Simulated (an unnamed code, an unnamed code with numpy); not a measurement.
## PbO (invented, zincblende type): Seebeck coefficient, 300 K against p-type doping, fitted and tested on a withheld row

System: PbO (invented, zincblende type), 1 Pb and 1 O in the cell, space group F-43m. Cell as run: a = 4.005, b = 4.005, c = 4.005 Å, angles 60.0, 60.0, 60.0°, 2 atoms. From the study “PbO (invented, zincblende type): band edges, effective masses and transport”.

Method: DFT PBE, scalar-relativistic, plane waves, PAW; PAW set soft_1 (unnamed code). Settings shared by all rows: cutoff 420 eV. Semilocal functionals usually give gaps that are too small, and light masses that are too light along with them. Spin–orbit coupling is left out, which can shift and split bands of the heavier elements. The structure was built on a prototype and is not known to exist; its stability against other structures was not tested.

Boltzmann transport in rigid bands with a constant relaxation time, without phonon drag. Mean of the diagonal.

Computed values, one withheld:

```
p-type doping (cm⁻³)  Seebeck coefficient, 300 K (μV/K)
            1.000e17                              865.6
            1.000e18                              670.0
            3.000e18                              575.5
            1.000e19                              472.0
            3.000e19                                  ?
            1.000e20                              277.8
            3.000e20                              191.8
            1.000e21                              112.9
```

**Question.** Fit the rows given and predict the Seebeck coefficient, 300 K at p-type doping = 3.000e19 cm⁻³.

**Law.** For a non-degenerate semiconductor the Seebeck coefficient moves by (k/e) ln 10 = 198 μV/K for each decade of carriers, a straight line in log10 n. Only rows with |S| over 200 μV/K (a picked bound, near the onset of degeneracy) and past any maximum of |S| are used. In symbols, S = c0 + c1 log10 n, with Seebeck coefficient, 300 K in μV/K.

**Fit.** Least squares on 5 rows: the means are 18.4954 for log10 n and 572.18 for the value; the sums about the means are Sxx = 5.00042 and Sxy = -980.776. So c1 = Sxy/Sxx = -196.139 and c0 = 572.18 − c1 × 18.4954 = 4199.84.

```
p-type doping (cm⁻³)  log10 n  computed     fit  computed − fit
            1.000e17       17     865.6  865.48            0.12
            1.000e18       18     670.0  669.34            0.66
            3.000e18   18.477     575.5  575.78           -0.28
            1.000e19       19     472.0  473.20           -1.20
            1.000e20       20     277.8  277.06            0.74
```

The slope is -196 μV/K a decade, 99 % of the non-degenerate 198.

**Prediction.** At p-type doping = 3.000e19 cm⁻³, log10 n = 19.477, so the law predicts 379.64 μV/K. The computed value is 378.3 μV/K, 1.34 below the prediction (0.4 % of it). The row lies between fitted rows, so this is an interpolation. The miss is 1.9 times the rms residual of the fit, 0.71.

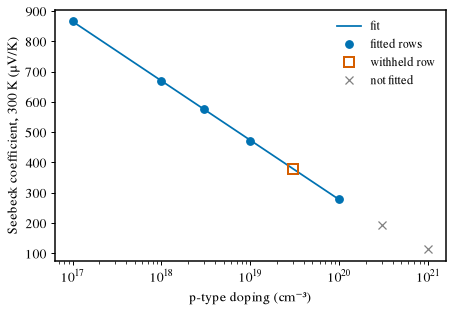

The rows, the fitted law and the withheld row.

Wall times in the study that this comes from, which may hold more runs than are used here (unnamed code, PBE, PbO, 2 atoms, cutoff 420 eV), all on 4 threads of Arm Neoverse V2, shared host:

| run | k-mesh | dense mesh | runs | wall time |
| --- | --- | --- | --- | --- |
| SCF | 6×6×6 | – | 1 | 0.33 s |
| cell relaxation | 8×8×8 | – | 1 | 4 s |
| cell relaxation | 12×12×12 | – | 2 | 2.4 to 4.2 s each |
| SCF, dense-mesh levels and bands, from a saved state | 12×12×12 | 16×16×16 | 1 | 2.9 s |
| SCF and states at listed k-points, from a saved state | 12×12×12 | – | 1 | 2.5 s |

Each time is that of one step. Some steps read the files of earlier runs, which need not all be listed here.

[Launcher and loader lines and one remark on files are left out of these logs.]

[Logs are printed without paths, hosts, clocks, repeated set-up lines and the standing remarks that a program may print on its own settings, such as how far it seeks lower states.]

[Hosts, paths, dates, database ids (printed as entryN), source tags and the programs' standing remarks are cut or masked in the printed files.]
